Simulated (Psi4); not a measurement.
# Frequency calculation, with input and output: B$_{2}$O$_{3}$ (part 1 of 3)

System: B$_{2}$O$_{3}$ (boron oxide (B2O3)), SMILES O=BOB=O.
Method: HF/6-311G**, RHF (Psi4 1.11).

The geometry was optimised with hf/6-311G**, straightened.

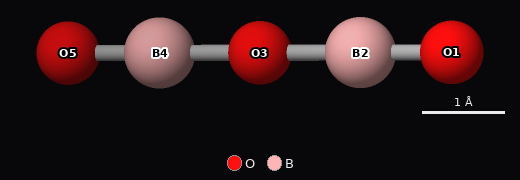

The input geometry (ball-and-stick view, seen at a tilt; atoms are numbered from 1 in the order of the input).

**The input (input.inp)**
```
memory 1600 MB

molecule m {
  0 1
  O      0.000000     0.000000    -2.486908
  B      0.000000     0.000000    -1.302045
  O      0.000000     0.000000     0.000002
  B      0.000000     0.000000     1.302043
  O      0.000000     0.000000     2.486907
}

set {
  basis 6-311G**
  t 600.0
  rotational_symmetry_number 2
}

E, wfn = freq("scf", return_wfn=True)
print_variables()
```

Hardware: 1 thread of Intel Xeon @ 2.90GHz (Ice Lake), 192 GiB of memory available, shared host.

Launch command:
```bash
psi4 -n 1 input.inp input.out
```

**Output**
```
Psi4 1.11 release

gradient() will perform analytic gradient computation.

   => Loading Basis Set <=

    Name: 6-311G**
    Role: ORBITAL
    Keyword: BASIS

         ---------------------------------------------------------
                                   SCF
                              RHF Reference
                        1 Threads,   1525 MiB Core
         ---------------------------------------------------------

  ==> Geometry <==

    Molecular point group: c2v
    Full point group: C_inf_v

    Geometry (in Angstrom), charge = 0, multiplicity = 1:

       Center              X                  Y                   Z               Mass
    ------------   -----------------  -----------------  -----------------  -----------------
         O            0.000000000000     0.000000000000    -2.486907913951    15.994914619570
         B            0.000000000000     0.000000000000    -1.302044913951    11.009305360000
         O            0.000000000000     0.000000000000     0.000002086049    15.994914619570
         B            0.000000000000     0.000000000000     1.302043086049    11.009305360000
         O            0.000000000000     0.000000000000     2.486907086049    15.994914619570

  Running in c2v symmetry.

  Rotational constants: A = ************  B =      0.07168  C =      0.07168 [cm^-1]
  Rotational constants: A = ************  B =   2148.93643  C =   2148.93643 [MHz]
  Nuclear repulsion =  118.541741093461837

  Charge       = 0
  Multiplicity = 1
  Electrons    = 34
  Nalpha       = 17
  Nbeta        = 17

  ==> Algorithm <==

  SCF Algorithm Type is DF.
  DIIS enabled.
  MOM disabled.
  Fractional occupation disabled.
  Guess Type is SAD.
  Energy threshold   = 1.00e-08
  Density threshold  = 1.00e-08
  Integral threshold = 1.00e-12

  ==> Primary Basis <==

  Basis Set: 6-311G**
    Blend: 6-311G**
    Number of shells: 40
    Number of basis functions: 90
    Number of Cartesian functions: 95
    Spherical Harmonics?: true
    Max angular momentum: 2

   => Loading Basis Set <=

    Name: (6-311G** AUX)
    Role: JKFIT
    Keyword: DF_BASIS_SCF

  ==> Integral Setup <==

  DFHelper Memory: AOs need 0.025 GiB; user supplied 1.118 GiB.
  SCF_SUBTYPE=INCORE selected. In-core MEM_DF algorithm will be used.
  Using in-core AOs.

  ==> MemDFJK: Density-Fitted J/K Matrices <==

    J tasked:                   Yes
    K tasked:                   Yes
    wK tasked:                   No
    Memory [MiB]:              1144
    Algorithm:                 Core
    Schwarz Cutoff:           1E-12
    Mask sparsity (%):       8.0988
    Fitting Condition:        1E-10

   => Auxiliary Basis Set <=

  Basis Set: (6-311G** AUX)
    Blend: CC-PVTZ-JKFIT
    Number of shells: 125
    Number of basis functions: 395
    Number of Cartesian functions: 480
    Spherical Harmonics?: true
    Max angular momentum: 4

  Minimum eigenvalue in the overlap matrix is 2.9524836338E-03.
  Reciprocal condition number of the overlap matrix is 6.5315588208E-04.
    Using symmetric orthogonalization.

  ==> Pre-Iterations <==

  SCF Guess: Superposition of Atomic Densities via on-the-fly atomic UHF (no occupation information).

   -------------------------
    Irrep   Nso     Nmo
   -------------------------
     A1        45      45
     A2         5       5
     B1        20      20
     B2        20      20
   -------------------------
    Total      90      90
   -------------------------

  ==> Iterations <==

                           Total Energy        Delta E     RMS |[F,P]|

   @DF-RHF iter SAD:  -272.54723935289013   -2.72547e+02   0.00000e+00
   @DF-RHF iter   1:  -273.95894632341344   -1.41171e+00   1.51912e-02 DIIS/ADIIS
   @DF-RHF iter   2:  -274.04206124837378   -8.31149e-02   1.27813e-02 DIIS/ADIIS
   @DF-RHF iter   3:  -274.20120427657207   -1.59143e-01   1.01341e-03 DIIS/ADIIS
   @DF-RHF iter   4:  -274.20229297784937   -1.08870e-03   3.77954e-04 DIIS/ADIIS
   @DF-RHF iter   5:  -274.20244318874109   -1.50211e-04   4.72573e-05 DIIS
   @DF-RHF iter   6:  -274.20244929913173   -6.11039e-06   1.19789e-05 DIIS
   @DF-RHF iter   7:  -274.20244979921620   -5.00084e-07   3.52518e-06 DIIS
   @DF-RHF iter   8:  -274.20244982618124   -2.69650e-08   6.08276e-07 DIIS
   @DF-RHF iter   9:  -274.20244982725183   -1.07059e-09   1.03151e-07 DIIS
   @DF-RHF iter  10:  -274.20244982728667   -3.48450e-11   1.17449e-08 DIIS
   @DF-RHF iter  11:  -274.20244982728747   -7.95808e-13   1.48694e-09 DIIS
  Energy and wave function converged.

  ==> Post-Iterations <==

    Orbital Energies [Eh]
    ---------------------

    Doubly Occupied:

       1A1   -20.693574     2A1   -20.564736     3A1   -20.564734
       4A1    -7.716012     5A1    -7.715978     6A1    -1.509069
       7A1    -1.352238     8A1    -1.352074     9A1    -0.946295
       1B1    -0.713989     1B2    -0.713989    10A1    -0.643908
      11A1    -0.642867     2B2    -0.545112     2B1    -0.545112
       3B2    -0.516173     3B1    -0.516173

    Virtual:

      12A1     0.102237     4B2     0.171131     4B1     0.171131
       5B2     0.192684     5B1     0.192684    13A1     0.196134
      14A1     0.334753     6B2     0.415298     6B1     0.415298
      15A1     0.419222     7B1     0.444114     7B2     0.444114
      16A1     0.473619    17A1     0.679265    18A1     0.875202
      19A1     0.926697    20A1     0.938970     1A2     0.938970
      21A1     0.980106     2A2     0.980106     8B1     0.984384
       8B2     0.984384    22A1     1.069145     9B2     1.100281
       9B1     1.100281    10B2     1.191176    10B1     1.191176
      11B2     1.216393    11B1     1.216393    23A1     1.352480
      24A1     1.359790    25A1     1.549411    12B1     1.610683
      12B2     1.610683    26A1     1.645364    27A1     1.665800
      13B1     2.002156    13B2     2.002156    14B1     2.075233
      14B2     2.075233    28A1     2.331003    29A1     2.444805
      30A1     2.687437    31A1     2.867094    32A1     3.062739
       3A2     3.062739     4A2     3.237741    33A1     3.237741
       5A2     3.260406    34A1     3.260406    15B1     3.302616
      15B2     3.302616    16B1     3.709930    16B2     3.709930
      35A1     3.863334    17B2     3.917365    17B1     3.917365
      36A1     3.937295    37A1     4.111389    18B2     5.347485
      18B1     5.347485    19B2     5.446877    19B1     5.446877
      20B2     5.466993    20B1     5.466993    38A1     5.983647
      39A1     6.004657    40A1     6.314714    41A1    15.839725
      42A1    16.274835    43A1    51.422504    44A1    51.629735
      45A1    51.632443

    Final Occupation by Irrep:
             A1    A2    B1    B2
    DOCC [    11,    0,    3,    3 ]
    NA   [    11,    0,    3,    3 ]
    NB   [    11,    0,    3,    3 ]

  @DF-RHF Final Energy:  -274.20244982728747

   => Energetics <=

    Nuclear Repulsion Energy =            118.5417410934618374
    One-Electron Energy =                -610.9843163045501342
    Two-Electron Energy =                 218.2401253838008586
    Total Energy =                       -274.2024498272874098

Computation Completed

Properties will be evaluated at   0.000000,   0.000000,   0.000000 [a0]

Properties computed using the SCF density matrix

 Multipole Moments:

 ------------------------------------------------------------------------------------
     Multipole            Electronic (a.u.)      Nuclear  (a.u.)        Total (a.u.)
 ------------------------------------------------------------------------------------

 L = 1.  Multiply by 2.5417464519 to convert [e a0] to [Debye]
 Dipole X            :          0.0000000            0.0000000            0.0000000
 Dipole Y            :          0.0000000            0.0000000            0.0000000
 Dipole Z            :         -0.0000203            0.0000017           -0.0000186
 Magnitude           :                                                    0.0000186

 ------------------------------------------------------------------------------------

	total time  =          1 seconds =       0.02 minutes

         ------------------------------------------------------------
                                   SCF GRAD
         ------------------------------------------------------------

  ==> Geometry <==

    Molecular point group: c2v
    Full point group: C_inf_v

    Geometry (in Angstrom), charge = 0, multiplicity = 1:

       Center              X                  Y                   Z               Mass
    ------------   -----------------  -----------------  -----------------  -----------------
         O            0.000000000000     0.000000000000    -2.486907913951    15.994914619570
         B            0.000000000000     0.000000000000    -1.302044913951    11.009305360000
         O            0.000000000000     0.000000000000     0.000002086049    15.994914619570
         B            0.000000000000     0.000000000000     1.302043086049    11.009305360000
         O            0.000000000000     0.000000000000     2.486907086049    15.994914619570

  Nuclear repulsion =  118.541741093461837

  ==> Basis Set <==

  Basis Set: 6-311G**
    Blend: 6-311G**
    Number of shells: 40
    Number of basis functions: 90
    Number of Cartesian functions: 95
    Spherical Harmonics?: true
    Max angular momentum: 2

  ==> DFJKGrad: Density-Fitted SCF Gradients <==

    Gradient:                    1
    J tasked:                  Yes
    K tasked:                  Yes
    wK tasked:                  No
    Integrals threads:           1
    Memory [MiB]:             1144
    Schwarz Cutoff:          1E-12
    Fitting Condition:       1E-10

   => Auxiliary Basis Set <=

  Basis Set: (6-311G** AUX)
    Blend: CC-PVTZ-JKFIT
    Number of shells: 125
    Number of basis functions: 395
    Number of Cartesian functions: 480
    Spherical Harmonics?: true
    Max angular momentum: 4

  -Total Gradient:
     Atom            X                  Y                   Z
    ------   -----------------  -----------------  -----------------
       1        0.000000000000     0.000000000000     0.000067937756
       2        0.000000000000    -0.000000000000     0.000034462674
       3       -0.000000000000     0.000000000000     0.000006283828
       4       -0.000000000000     0.000000000000    -0.000041926508
       5        0.000000000000     0.000000000000    -0.000066757750

	total time  =          1 seconds =       0.02 minutes

  Based on options and gradient (rms=2.84E-05), recommend projecting translations and projecting rotations.
hessian() will perform analytic frequency computation.

   => Loading Basis Set <=

    Name: 6-311G**
    Role: ORBITAL
    Keyword: BASIS

         ---------------------------------------------------------
                                   SCF
                              RHF Reference
                        1 Threads,   1525 MiB Core
         ---------------------------------------------------------

  ==> Geometry <==

    Molecular point group: c2v
    Full point group: C_inf_v

    Geometry (in Angstrom), charge = 0, multiplicity = 1:

       Center              X                  Y                   Z               Mass
    ------------   -----------------  -----------------  -----------------  -----------------
         O            0.000000000000     0.000000000000    -2.486907913951    15.994914619570
         B            0.000000000000     0.000000000000    -1.302044913951    11.009305360000
         O            0.000000000000     0.000000000000     0.000002086049    15.994914619570
         B            0.000000000000     0.000000000000     1.302043086049    11.009305360000
         O            0.000000000000     0.000000000000     2.486907086049    15.994914619570

  Running in c2v symmetry.

  Rotational constants: A = ************  B =      0.07168  C =      0.07168 [cm^-1]
  Rotational constants: A = ************  B =   2148.93643  C =   2148.93643 [MHz]
  Nuclear repulsion =  118.541741093461837

  Charge       = 0
  Multiplicity = 1
  Electrons    = 34
  Nalpha       = 17
  Nbeta        = 17

  ==> Algorithm <==

  SCF Algorithm Type is DF.
  DIIS enabled.
  MOM disabled.
  Fractional occupation disabled.
  Guess Type is SAD.
  Energy threshold   = 1.00e-08
  Density threshold  = 1.00e-08
  Integral threshold = 1.00e-12

  ==> Primary Basis <==

  Basis Set: 6-311G**
    Blend: 6-311G**
    Number of shells: 40
    Number of basis functions: 90
    Number of Cartesian functions: 95
    Spherical Harmonics?: true
    Max angular momentum: 2

   => Loading Basis Set <=

    Name: (6-311G** AUX)
    Role: JKFIT
    Keyword: DF_BASIS_SCF

  ==> Integral Setup <==

  DFHelper Memory: AOs need 0.025 GiB; user supplied 1.118 GiB.
  SCF_SUBTYPE=INCORE selected. In-core MEM_DF algorithm will be used.
  Using in-core AOs.

  ==> MemDFJK: Density-Fitted J/K Matrices <==

    J tasked:                   Yes
    K tasked:                   Yes
    wK tasked:                   No
    Memory [MiB]:              1144
    Algorithm:                 Core
    Schwarz Cutoff:           1E-12
    Mask sparsity (%):       8.0988
    Fitting Condition:        1E-10

   => Auxiliary Basis Set <=
```

Run time: the Psi4 run behind this (5 atoms in its input) took 38 s of wall time on one thread of Intel Xeon Platinum 8375C (Ice Lake). The machine was shared, so the time is rough.
